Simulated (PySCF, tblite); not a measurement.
# C8H9B: geometry, infrared bands and NMR shifts

Aim: predict the infrared bands and NMR shifts of C8H9B (`C#CB/C=C/CC#CC`).

Computed with tblite 0.8.0 and PySCF 2.14.0, with density-fitted response routines of our own, on a single molecule in the gas phase. Atoms are numbered from 0 throughout.

### Step 1. The starting structure

18 atoms, charge 0, multiplicity 1; geometry from: force field or distance geometry start.

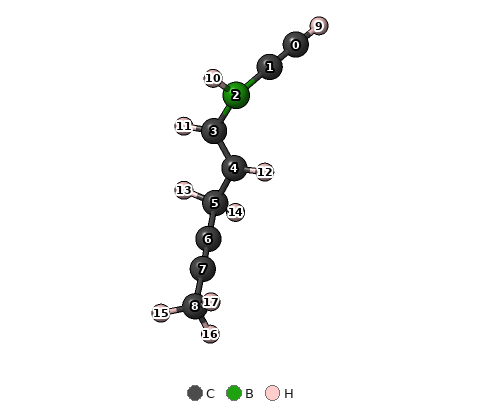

The starting geometry (carbon dark grey, boron green, hydrogen pink), atoms numbered.

### Step 2. Optimising the geometry with GFN2-xTB

Job settings and geometry (Å):

```
{"job": {"kind": "relax", "xc": "GFN2-xTB", "basis": "xTB"}, "charge": 0, "multiplicity": 1}
C      4.836800     0.842400     0.420100
C      3.829300     0.670500    -0.250500
B      2.560200     0.409700    -1.074100
C      1.492000    -0.647200    -0.614500
C      0.576500    -0.251000     0.293500
C     -0.450200    -1.201600     0.768500
C     -1.778300    -0.692400     0.434300
C     -2.881300    -0.290000     0.177300
C     -4.250800     0.176900    -0.135600
H      5.693800     1.004900     1.023600
H      2.698400     0.449500    -2.268300
H      1.500400    -1.676800    -0.984900
H      0.597000     0.788300     0.653800
H     -0.249800    -2.155100     0.193400
H     -0.368300    -1.376800     1.882500
H     -4.765700    -0.491100    -0.869100
H     -4.847500     0.175200     0.813600
H     -4.201200     1.212100    -0.475300
```

Run with:

```sh
$ OMP_NUM_THREADS=1 python probes_run.py task.json out
```

The driver reads the jobs from task.json and runs them one after another.

The program printed:

```text
step      E/eV     max force
  0    -619.17400    2.352
  1    -619.33784    2.604
  2    -619.47892    2.306
  3    -619.58328    1.247
  4    -619.62621    0.572
  5    -619.63040    1.536
  6    -619.64986    0.302
  7    -619.65685    0.252
  8    -619.66319    0.179
  9    -619.66612    0.154
 10    -619.67085    0.205
 11    -619.67443    0.198
 12    -619.67712    0.124
 13    -619.67853    0.094
 14    -619.67948    0.100
 15    -619.68044    0.103
 16    -619.68157    0.100
 17    -619.68274    0.085
 18    -619.68371    0.072
 19    -619.68437    0.060
 20    -619.68488    0.059
 21    -619.68540    0.059
 22    -619.68595    0.056
 23    -619.68652    0.052
 24    -619.68721    0.069
 25    -619.68818    0.082
 26    -619.68948    0.108
 27    -619.69090    0.104
 28    -619.69220    0.075
 29    -619.69343    0.090
 30    -619.69487    0.106
 31    -619.69665    0.105
 32    -619.69874    0.115
 33    -619.70109    0.141
 34    -619.70374    0.154
 35    -619.70662    0.119
 36    -619.70963    0.139
 37    -619.71295    0.169
 38    -619.71638    0.213
 39    -619.71601    0.319
 40    -619.72295    0.180
 41    -619.72591    0.107
 42    -619.72927    0.115
 43    -619.73282    0.141
 44    -619.73578    0.133
 45    -619.73871    0.125
 46    -619.74078    0.136
 47    -619.74253    0.125
 48    -619.74457    0.102
 49    -619.74682    0.088
 50    -619.74847    0.071
 51    -619.75021    0.076
 52    -619.75104    0.072
 53    -619.75189    0.068
 54    -619.75276    0.076
 55    -619.75379    0.079
 56    -619.75479    0.117
 57    -619.75579    0.096
 58    -619.75682    0.112
 59    -619.75801    0.087
 60    -619.75923    0.095
 61    -619.76036    0.115
 62    -619.76117    0.103
 63    -619.76187    0.056
 64    -619.76242    0.068
 65    -619.76340    0.136
 66    -619.76437    0.111
 67    -619.76542    0.114
 68    -619.76642    0.077
 69    -619.76742    0.076
 70    -619.76846    0.160
 71    -619.76946    0.114
 72    -619.77051    0.208
 73    -619.77159    0.123
 74    -619.77268    0.082
 75    -619.77344    0.091
 76    -619.77417    0.107
 77    -619.77490    0.091
 78    -619.77558    0.055
 79    -619.77619    0.079
 80    -619.77681    0.102
 81    -619.77762    0.110
 82    -619.77875    0.108
 83    -619.77997    0.094
 84    -619.78088    0.058
 85    -619.78151    0.090
 86    -619.78212    0.090
 87    -619.78276    0.072
 88    -619.78335    0.070
 89    -619.78383    0.054
 90    -619.78433    0.060
 91    -619.78507    0.081
 92    -619.78609    0.075
 93    -619.78712    0.089
 94    -619.78782    0.064
 95    -619.78835    0.063
 96    -619.78883    0.066
 97    -619.78954    0.073
 98    -619.79014    0.072
 99    -619.79055    0.047
100    -619.79078    0.041
101    -619.79093    0.027
102    -619.79109    0.032
103    -619.79128    0.035
104    -619.79151    0.035
105    -619.79178    0.042
106    -619.79210    0.052
107    -619.79248    0.047
108    -619.79281    0.056
109    -619.79300    0.049
110    -619.79315    0.039
111    -619.79328    0.034
112    -619.79350    0.043
113    -619.79375    0.033
114    -619.79400    0.032
115    -619.79421    0.037
116    -619.79445    0.053
117    -619.79475    0.052
118    -619.79520    0.048
119    -619.79569    0.058
120    -619.79629    0.057
121    -619.79699    0.058
122    -619.79775    0.064
123    -619.79832    0.061
124    -619.79874    0.046
125    -619.79903    0.032
126    -619.79923    0.083
127    -619.79938    0.033
128    -619.79955    0.035
129    -619.79968    0.058
130    -619.79989    0.066
131    -619.80006    0.059
132    -619.80020    0.044
133    -619.80034    0.024
134    -619.80052    0.028
135    -619.80073    0.033
136    -619.80094    0.036
137    -619.80116    0.047
138    -619.80142    0.065
139    -619.80180    0.084
140    -619.80232    0.052
141    -619.80287    0.125
142    -619.80347    0.092
143    -619.80393    0.071
144    -619.80436    0.060
145    -619.80464    0.036
146    -619.80508    0.050
147    -619.80546    0.057
148    -619.80582    0.052
149    -619.80622    0.098
150    -619.80172    0.540
151    -619.80702    0.073
152    -619.80749    0.069
153    -619.80911    0.191
154    -619.81003    0.107
155    -619.81120    0.182
156    -619.81273    0.116
157    -619.81391    0.143
158    -619.81516    0.123
159    -619.81584    0.099
160    -619.81672    0.172
161    -619.81744    0.076
162    -619.81794    0.263
163    -619.81876    0.152
164    -619.81940    0.076
165    -619.82005    0.087
166    -619.82099    0.223
167    -619.82191    0.077
168    -619.82279    0.084
169    -619.82331    0.070
170    -619.82364    0.056
171    -619.82383    0.047
172    -619.82403    0.055
173    -619.82414    0.036
174    -619.82422    0.026
175    -619.82434    0.021
176    -619.82441    0.019
177    -619.82450    0.021
178    -619.82459    0.029
179    -619.82469    0.032
180    -619.82477    0.025
181    -619.82484    0.026
182    -619.82488    0.033
183    -619.82492    0.034
184    -619.82497    0.043
185    -619.82504    0.050
186    -619.82511    0.056
187    -619.82521    0.057
188    -619.82533    0.054
189    -619.82545    0.042
190    -619.82555    0.038
191    -619.82561    0.017
192    -619.82564    0.038
193    -619.82567    0.014
194    -619.82569    0.011
195    -619.82570    0.011
196    -619.82571    0.009
```

Step by step: (not every step is listed)

```
step  energy from step 0 (eV)  largest force (eV/Å)
   0                   0.0000                2.3525
   1                  -0.1638                2.6038
   2                  -0.3049                2.3059
   3                  -0.4093                1.2473
   4                  -0.4522                0.5716
   5                  -0.4564                1.5358
   6                  -0.4759                0.3018
   7                  -0.4828                0.2524
   8                  -0.4892                0.1786
  26                  -0.5155                0.1084
  44                  -0.5618                0.1332
  62                  -0.5872                0.1025
  80                  -0.6028                0.1023
  98                  -0.6161                0.0719
 116                  -0.6205                0.0532
 134                  -0.6265                0.0278
 152                  -0.6335                0.0692
 170                  -0.6496                0.0560
 188                  -0.6513                0.0540
 191                  -0.6516                0.0175
 192                  -0.6516                0.0381
 193                  -0.6517                0.0139
 194                  -0.6517                0.0110
 195                  -0.6517                0.0107
 196                  -0.6517                0.0093
```

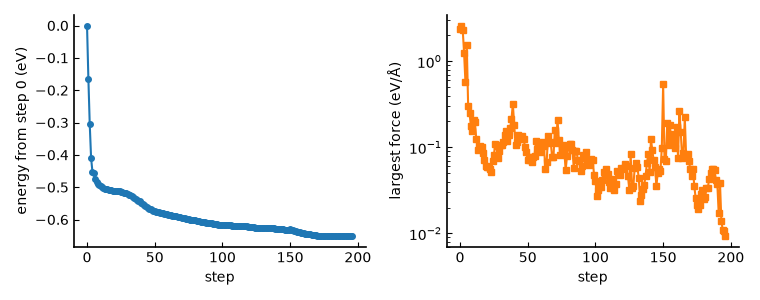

Energy and largest force along the relaxation.

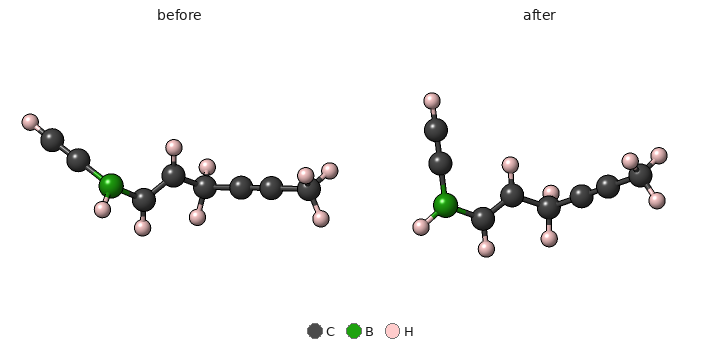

The geometry before (left) and after (right).

Distances of close pairs at the start and the end, largest changes first:

```
  bond  before (Å)  after (Å)  change (Å)
C5–H13       1.131      1.094      -0.037
C5–H14       1.131      1.097      -0.034
 C7–C8       1.480      1.447      -0.033
C8–H16       1.121      1.090      -0.031
 C1–B2       1.535      1.506      -0.029
B2–H10       1.203      1.173      -0.029
 B2–C3       1.571      1.543      -0.028
C8–H15       1.118      1.090      -0.028
```

The final coordinates are the input of the step that follows.

### Step 3. Infrared spectrum with GFN2-xTB

Job settings and geometry (Å):

```
{"job": {"kind": "ir", "xc": "GFN2-xTB", "basis": "xTB"}, "charge": 0, "multiplicity": 1}
C      3.423529     1.907791     0.347811
C      3.192724     0.906080    -0.282939
B      2.914933    -0.344055    -1.075016
C      1.658612    -1.186032    -0.767850
C      0.764340    -0.871639     0.175465
C     -0.464330    -1.665577     0.495536
C     -1.647075    -0.825566     0.396686
C     -2.599330    -0.104940     0.299214
C     -3.765314     0.745116     0.186302
H      3.627370     2.783122     0.895395
H      3.664925    -0.663552    -1.918988
H      1.473303    -2.090715    -1.340929
H      0.898681     0.025048     0.768218
H     -0.562710    -2.519028    -0.182039
H     -0.392192    -2.043929     1.522694
H     -4.449638     0.343610    -0.560969
H     -4.282217     0.803006     1.144146
H     -3.464369     1.748537    -0.114393
```

The program printed:

```text
mode    cm-1     km/mol
  1       8.6      0.01
  2      27.6      0.16
  3      42.5      0.05
  4      94.5      0.18
  5     132.6      0.21
  6     178.2      1.22
  7     214.3      3.56
  8     239.1      0.84
  9     266.0      0.87
 10     277.5      0.98
 11     298.2      0.06
 12     352.4      0.55
 13     425.9      3.97
 14     565.6      1.02
 15     648.0     21.23
 16     667.9     19.29
 17     702.0     28.80
 18     761.3     64.29
 19     810.3      6.55
 20     853.9     25.56
 21     908.1      1.90
 22     945.5      2.26
 23    1023.7      8.31
 24    1026.4     13.12
 25    1029.6      6.57
 26    1086.3      6.04
 27    1134.5      1.40
 28    1197.8     77.87
 29    1207.0    153.91
 30    1233.8     11.51
 31    1305.2      1.62
 32    1307.7      2.23
 33    1391.7      1.89
 34    1431.5      2.05
 35    1459.0      4.68
 36    1459.3      4.67
 37    1642.1    216.83
 38    2193.5     40.66
 39    2419.6      1.73
 40    2613.9    173.93
 41    2908.6     27.73
 42    2951.3     31.21
 43    3000.0     26.90
 44    3000.9     26.51
 45    3008.8     44.98
 46    3009.3     59.42
 47    3053.5     47.97
 48    3355.3      2.30
```

The strongest bands and the atoms that carry them (share of the mass-weighted mode):

```
cm⁻¹  km/mol                                 atoms
 761    64.3  H10 17 %, B2 17 %, H12 12 %, C3 11 %
1198    77.9   C6 19 %, C7 17 %, H13 15 %, B2 10 %
1207   153.9            B2 51 %, C3 12 %, H14 10 %
1642   216.8                      C4 50 %, C3 44 %
2614   173.9                              H10 92 %
3009    45.0          H17 36 %, H15 30 %, H16 26 %
3009    59.4                              H11 86 %
3054    48.0                              H12 91 %
```

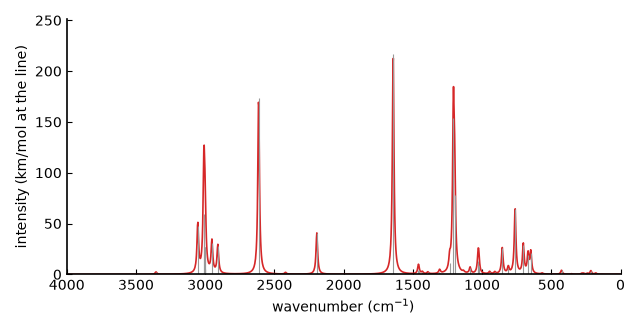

The infrared spectrum from these modes, unscaled. Lines are broadened to a width of 14 cm⁻¹ (Lorentzian).

### Step 4. Shielding tensors: PBE0/pcSseg-1

Settings changed since step 3:

```diff
@@ -1,2 +1,2 @@
-{"job": {"kind": "ir", "xc": "GFN2-xTB", "basis": "xTB"}, "charge": 0, "multiplicity": 1}
+{"job": {"kind": "nmr", "xc": "PBE0", "basis": "pcSseg-1"}, "charge": 0, "multiplicity": 1}
 C      3.423529     1.907791     0.347811
```

With the program's defaults for keys left out, this is: GIAO PBE0/pcSseg-1 NMR shielding, non-relativistic, gas phase.

The program printed:

```text
coarse grid: 15360 points
cycle   1  E = -334.3827114993  dE =  1.146e+00  |g| = 4.972e-01  |ddm| = 4.253e+00
cycle   2  E = -334.3657107372  dE =  1.700e-02  |g| = 5.600e-01  |ddm| = 1.235e+00
cycle   3  E = -334.4393176290  dE = -7.361e-02  |g| = 2.196e-01  |ddm| = 6.284e-01
cycle   4  E = -334.4515007068  dE = -1.218e-02  |g| = 3.929e-02  |ddm| = 1.750e-01
cycle   5  E = -334.4518541224  dE = -3.534e-04  |g| = 1.545e-02  |ddm| = 4.311e-02
cycle   6  E = -334.4519068517  dE = -5.273e-05  |g| = 5.277e-03  |ddm| = 1.459e-02
cycle   7  E = -334.4519141365  dE = -7.285e-06  |g| = 8.546e-04  |ddm| = 5.464e-03
final grid: 149224 points
cycle   8  E = -334.5073168802  dE = -4.297e-05  |g| = 7.381e-03  |ddm| = 5.319e-02
cycle   9  E = -334.5073150304  dE =  1.850e-06  |g| = 7.909e-03  |ddm| = 1.556e-02
cycle  10  E = -334.5073310367  dE = -1.601e-05  |g| = 1.626e-03  |ddm| = 7.923e-03
cycle  11  E = -334.5073317288  dE = -6.921e-07  |g| = 4.034e-04  |ddm| = 1.584e-03
cycle  12  E = -334.5073317616  dE = -3.282e-08  |g| = 1.836e-04  |ddm| = 4.020e-04
cycle  13  E = -334.5073317693  dE = -7.643e-09  |g| = 5.342e-05  |ddm| = 1.539e-04
cycle  14  E = -334.5073317700  dE = -6.893e-10  |g| = 1.077e-05  |ddm| = 4.786e-05
converged SCF energy = -334.5073317700

GIAO shielding tensors (ppm)
atom      isotropic    diamagn.    paramagn.     s11        s22        s33       span
  0 C       59.912     262.212    -202.301      7.756     19.313    152.666    144.910
  1 C       88.100     255.942    -167.843    -15.572    -13.103    292.974    308.546
  2 B       46.231     193.018    -146.787    -10.156     21.959    126.892    137.048
  3 C       43.103     256.317    -213.214    -72.770     36.869    165.211    237.981
  4 C       15.548     260.770    -245.222    -99.201      0.724    145.121    244.322
  5 C      155.876     253.185     -97.308    143.045    152.622    171.963     28.918
  6 C      106.514     265.960    -159.447     20.492     23.128    275.921    255.430
  7 C      100.724     267.398    -166.674     16.426     21.699    264.046    247.620
  8 C      182.072     253.539     -71.467    174.744    174.974    196.498     21.754
  9 H       27.546      33.885      -6.338     24.581     25.695     32.362      7.781
 10 H       25.569      27.110      -1.542     23.631     25.835     27.240      3.608
 11 H       24.807      32.705      -7.897     20.652     24.706     29.064      8.413
 12 H       24.158      37.199     -13.041     20.255     22.844     29.374      9.118
 13 H       28.581      31.315      -2.734     24.136     28.122     33.484      9.348
 14 H       28.266      29.571      -1.305     24.054     27.300     33.443      9.389
 15 H       29.711      27.159       2.552     24.527     27.922     36.684     12.157
 16 H       29.719      27.116       2.603     24.641     27.844     36.672     12.031
 17 H       29.714      32.695      -2.981     24.459     28.364     36.320     11.861
```

It took 70 s on 1 thread of Arm Neoverse N1, shared host; peak memory 0.85 GiB.

The references, computed at this level on geometries of the same kind, shield at (ppm): ¹H TMS 31.72, ¹³C TMS 186.9, ¹¹B BF3·OEt2 100.1. Their shielding less the atom's gives the shift. The references are single molecules in the gas phase. Atoms listed in one row are averaged.

```
        atoms                              environment  σ (ppm)  δ (ppm)  δ scaled to CDCl3
           C4                                alkene CH     15.5    171.4              165.3
           C3                                alkene CH     43.1    143.8              138.5
           C0                   terminal alkyne carbon     59.9    127.0              122.1
           C1                            alkyne carbon     88.1     98.8               94.5
           C7                            alkyne carbon    100.7     86.2               82.2
           C6                            alkyne carbon    106.5     80.4               76.6
           C5                          allylic sp3 CH2    155.9     31.0               28.4
           C8                propargylic methyl carbon    182.1      4.9                2.8
          H12                 hydrogen on an alkene CH    24.16     7.56               7.23
          H11                 hydrogen on an alkene CH    24.81     6.91               6.62
          H10        hydrogen on a boron bonded to 2 C    25.57     6.15                  –
           H9     hydrogen on a terminal alkyne carbon    27.55     4.17               4.04
     H13, H14           hydrogen on an allylic sp3 CH2    28.42     3.29               3.21
H15, H16, H17  hydrogen on a propargylic methyl carbon    29.71     2.00               1.99
           B2                   boron bonded to 2 C, H     46.2     53.8                  –
```

The scaled column applies a straight-line fit of computed shieldings to shifts measured in CDCl3 (root-mean-square error 0.16 ppm for H, 1.9 ppm for C).

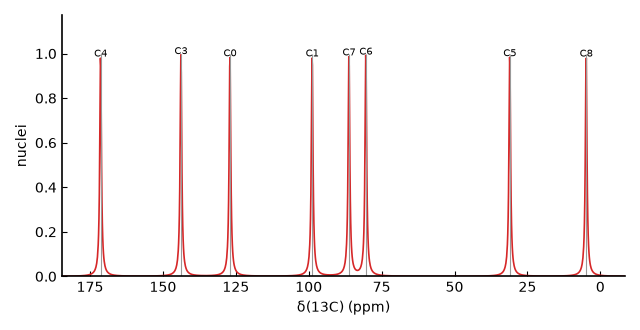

¹³C lines at the computed shifts, without couplings. Lines are broadened to a width of 0.67 ppm (Lorentzian).

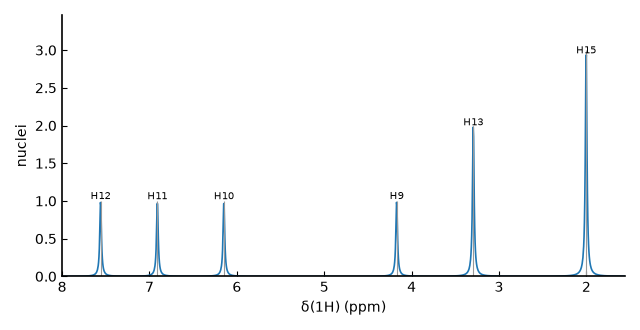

¹H lines at the computed shifts, without couplings. Lines are broadened to a width of 0.02 ppm (Lorentzian).

The run also stored atomic charges by several schemes (e):

```
atoms  Mulliken    IAO  Hirshfeld  ESP fit
   C0     -0.23  -0.19      -0.08    -0.26
   C1     -0.06  -0.12      -0.11    -0.29
   B2      0.39   0.09       0.14     0.54
   C3     -0.33  -0.29      -0.12    -0.53
   C4     -0.15  -0.03       0.01     0.16
   C5     -0.13  -0.28      -0.05    -0.26
   C6     -0.10  -0.08      -0.07    -0.15
   C7     -0.25  -0.05      -0.06     0.05
   C8     -0.19  -0.44      -0.10    -0.50
```

Mulliken charges:

C0 -0.23; C1 -0.06; B2 0.39; C3 -0.33; C4 -0.15; C5 -0.13; C6 -0.10; C7 -0.25; C8 -0.19; H9 0.06; H10 -0.01; H11 0.10; H12 0.13; H13 0.15; H14 0.17; H15 0.15; H16 0.15; H17 0.15

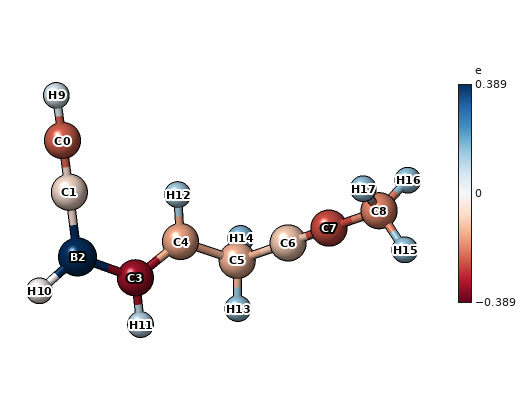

Mulliken charges, as colours on the atoms.

Mayer bond orders: C0–C1 2.48, C1–B2 1.06, B2–C3 1.04, C3–C4 1.81, C4–C5 1.05, C5–C6 1.09, C6–C7 2.61, C7–C8 1.22.

The fields below are evaluated on a grid from the run's orbitals.

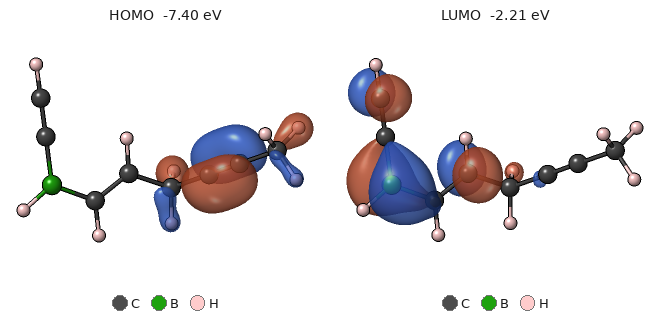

PBE0/pcSseg-1 orbitals near the gap, drawn at the value that encloses 70 % of each; the two colours are the two signs.

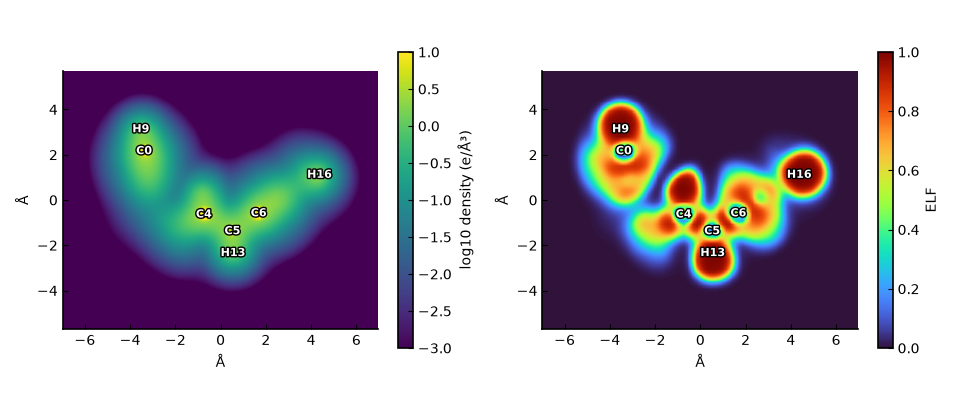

Density (left) and ELF (right) in a plane through or near 7 of the atoms.

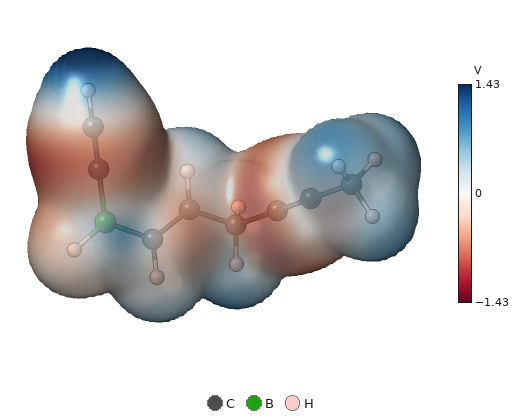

Electrostatic potential on the surface of density 0.002 e/bohr³; red is low, blue high. It runs from -0.87 V near C1 to 1.43 V near H9.

### Step 5. What came out

| quantity | value |
| --- | --- |
| strongest single infrared mode (GFN2-xTB) | 1642 cm⁻¹, 217 km/mol |
| zero-point energy (GFN2-xTB) | 85.6 kcal/mol |
| ¹³C shifts against TMS (PBE0/pcSseg-1) | 171.4, 143.8, 127.0, 98.8, 86.2, 80.4, 31.0, 4.9 ppm |
| ¹H shifts against TMS (PBE0/pcSseg-1, means over atoms taken as alike) | 7.56, 6.91, 6.15, 4.17, 3.29, 2.00 ppm |
| ¹¹B shifts against BF3·OEt2 (PBE0/pcSseg-1) | 53.8 ppm |
| surface potential, least and greatest | -0.87 V and 1.43 V |

**Reading.** The optimisation took 196 steps and gained 0.652 eV; among the close pairs (by a distance rule), C5–H13 changed most, from 1.131 to 1.094 Å. All 48 modes are real, so the xTB geometry is a minimum. The strongest single mode, at 1642 cm⁻¹, moves mainly C4 and C3. GFN2-xTB is a fitted tight-binding method: band positions and strengths are rough. Its intensities can rank the bands wrongly. At PBE0/pcSseg-1: The widest tensor belongs to C1: span 309 ppm, with a paramagnetic part of -168 ppm. At PBE0/pcSseg-1, counted by nearest atom on the grid, the HOMO lies on C6, C7 about 38 % each, the LUMO on B2 36 %; C4 20 %.
